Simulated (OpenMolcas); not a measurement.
# Multiconfigurational calculation, with input and output: Ce³⁺ complex

- system: Ce³⁺ with 6 ligands (O; octahedron, 2.402 Å), embedded in SrO by model potentials and point charges, whose field is part of the energies.
- method: state-averaged SS-CASPT2, IPEA shift 0.25, imaginary shift 0.1 hartree, closed shells 5s 5p of the metal and the valence shells of the ligands correlated, active space 1 electron in the shell 4f, basis ANO-RCC-VDZP on the metal and ANO-RCC-VDZP on the ligands, DKH2 scalar Hamiltonian, spin-orbit coupling by RASSI with atomic mean-field integrals (OpenMolcas)

Summary:

| quantity | value |
| --- | --- |
| outcome | converged |
| energy of the lowest spin-free term | −9311.75987 hartree |
| energy of the lowest spin-orbit level | −9311.76380 hartree |
| CASPT2 correlation energy | −1.4725 hartree |
| largest spread among components of a term | 109.6 cm⁻¹ |
| lowest reference weight | 0.696 |
| hardware | 1 thread of Arm Neoverse V1, 24 GiB of memory available, shared host |
| wall time | 39 s |
| peak memory | 0.6 GiB |

Notes:

The components of ²T1, which symmetry makes degenerate, are split by 110 cm⁻¹ in CASPT2. This is an artefact; the levels of such states rest on averages and are uncertain by about as much. To bear in mind: the geometry is set by hand, with no relaxation.

The input:
```
&GATEWAY
Basis set
Ce.ANO-RCC-VDZP.
Ce1 0.0 0.0 0.0 Angstrom
End of basis
Basis set
O.ANO-RCC-VDZP.
L1 2.402000 0.000000 0.000000 Angstrom
L2 0.000000 2.402000 0.000000 Angstrom
L3 0.000000 0.000000 2.402000 Angstrom
End of basis
Basis set
Sr.EMB-AIMP.Pascual.16s10p.1s1p.ECP.SrO.
PseudoCharge
* 3 symmetry-unique lattice sites within 7.6 angstrom
End of basis
Basis set
Sr.EMB-AIMP.Pascual.0s.0s.ECP.SrO.
PseudoCharge
* 24 symmetry-unique lattice sites within 7.6 angstrom
End of basis
Basis set
O.EMB-AIMP.Pascual.0s.0s.ECP.SrO.
PseudoCharge
* 16 symmetry-unique lattice sites within 7.6 angstrom
End of basis
Symmetry
XYZ
AngMom=0.0 0.0 0.0
AMFI
RICD
XField
1052 Angstrom 0
* Evjen-weighted lattice charges
&SEWARD
&RASSCF
FileOrb=start.orb
Symmetry=2
Spin=2
nActEl=1 0 0
Inactive=30 27
Ras2=0 7
CIRoot=7 7 1
SDav=7
CIMx=300
Iter=150 100
PrWF=0.3
OrbListing=Nothing
MaxOrb=0
LevShft=1.0
>>> COPY $Project.JobIph JOB001
&RASSI
NrOfJobIphs=1 7
1 2 3 4 5 6 7
IphNames
JOB001
EJob
SpinOrbit
DIPRint=1.0
SOCoupling=1000.0
Subsets=2
Property=9
'ANGMOM' 1 'ANGMOM' 2 'ANGMOM' 3 'MLTPL  1' 1 'MLTPL  1' 2 'MLTPL  1' 3
'AMFI' 1 'AMFI' 2 'AMFI' 3
SOProperty=3
'ANGMOM' 1 'ANGMOM' 2 'ANGMOM' 3
>>> COPY JOB001 $Project.JobIph
&CASPT2
Multistate=7 1 2 3 4 5 6 7
NoMult
Frozen=17 12
IPEA=0.25
Imaginary=0.1
MaxIter=60
WThr=0.0 0.3 0.05
PrWF=0.5
NoMix
```

The file start.orb holds starting orbitals from an earlier step. A driver script formed the levels outside the program, from RASSI's spin-orbit matrix and the CASPT2 energies (for multi-state variants, the effective Hamiltonian), averaged over the components of each term or state. The log and the time are those of the CASPT2 step.

Run as:
```bash
OMP_NUM_THREADS=1 MOLCAS_MEM=2457 MOLCAS_PROJECT=a pymolcas a.inp > a.log  # once for each step of the input, in one work folder
```

Log (extracts):
```
--- CASPT2 ---
Orbital specifications:
      -----------------------

      Symmetry species                           1   2
                                                ag  au
      Frozen orbitals                           17  12
      Inactive orbitals                         13  15
      Active orbitals                            0   7
      Secondary orbitals                        60  52
      Deleted orbitals                           0   0
      Number of basis functions                 90  86
Type of calculation                        SS-CASPT2
      Fock operator                              state-specific
      IPEA shift                                 0.25
      Real shift                                 0.00
      Imaginary shift                            0.10
      The input orbitals will be transformed to quasi-canonical
Reference energy:       -9310.2874137556
      E2 (Non-variational):      -1.4709852370
      Shift correction:          -0.0014729706
      E2 (Variational):          -1.4724582076
      Total energy:           -9311.7598719632
      Residual norm:              0.0000001795
      Reference weight:           0.69656
      Contributions to the CASPT2 correlation energy
      Active & Virtual Only:          0.0000000001
      One Inactive Excited:          -0.0329730345
      Two Inactive Excited:          -1.4380122026
Reference energy:       -9310.2826281866
      E2 (Non-variational):      -1.4712917892
      Shift correction:          -0.0014787941
      E2 (Variational):          -1.4727705833
      Total energy:           -9311.7553987699
      Residual norm:              0.0000003443
      Reference weight:           0.69633
      Contributions to the CASPT2 correlation energy
      Active & Virtual Only:          0.0000000001
      One Inactive Excited:          -0.0339194633
      Two Inactive Excited:          -1.4373723259
::    CASPT2 Root  1     Total energy:  -9311.75987196
::    CASPT2 Root  2     Total energy:  -9311.75539877
::    CASPT2 Root  3     Total energy:  -9311.75540301
::    CASPT2 Root  4     Total energy:  -9311.75532771
::    CASPT2 Root  5     Total energy:  -9311.74753123
::    CASPT2 Root  6     Total energy:  -9311.74760180
::    CASPT2 Root  7     Total energy:  -9311.74710234
```

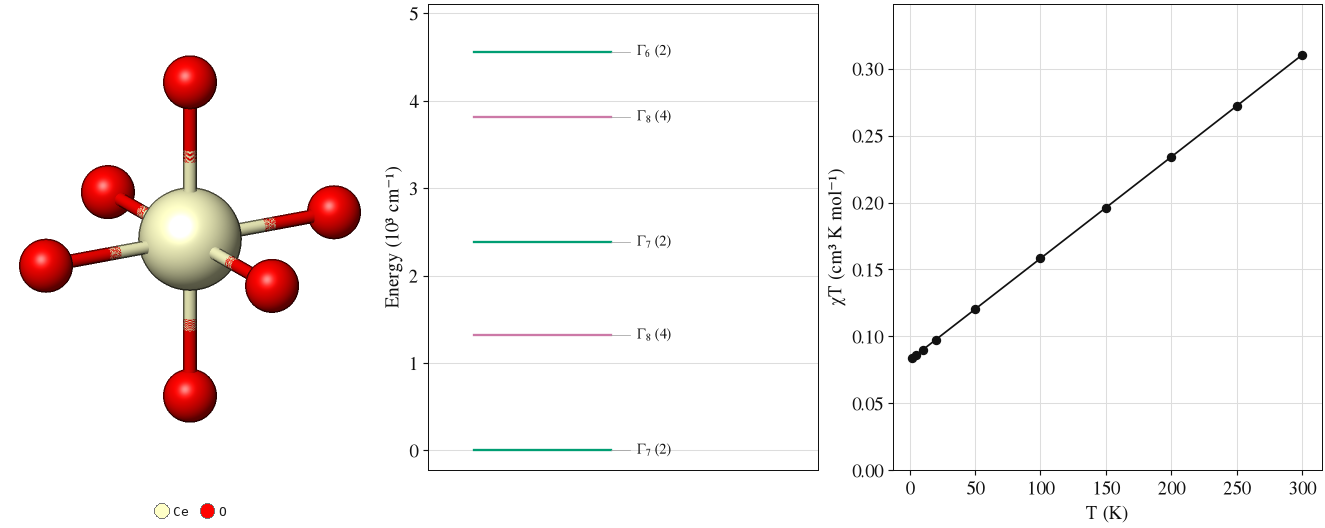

*Ce³⁺ (4f) as a dopant in SrO, a cluster with its 6 nearest O²⁻ at 2.402 Å (octahedron) embedded in model potentials and point charges; the geometry was set, not optimised, and its levels and susceptibility. Labels give the representation in O, Td, D4 or D3 as the site allows (double group for half-integer spin) where it could be assigned and, in brackets, the degeneracy; spin-free states, where drawn, share the zero of the spin-orbit levels. Powder susceptibility by Van Vleck's formula.*

The ground level is Γ₇, a Kramers doublet, 100 % from states of spin multiplicity 2, effective J = 2.58, with |mJ| = 3/2 the largest share (81 %). Its principal g values are 0.94, 0.94 and 0.94, isotropic. The next level lies at 1,320 cm⁻¹ (Γ₈). The lowest J multiplet spreads over 1,320 cm⁻¹. χT is 0.0840 cm³ K mol⁻¹ at 2 K and 0.310 at 300 K, an effective moment of 1.58 μB.
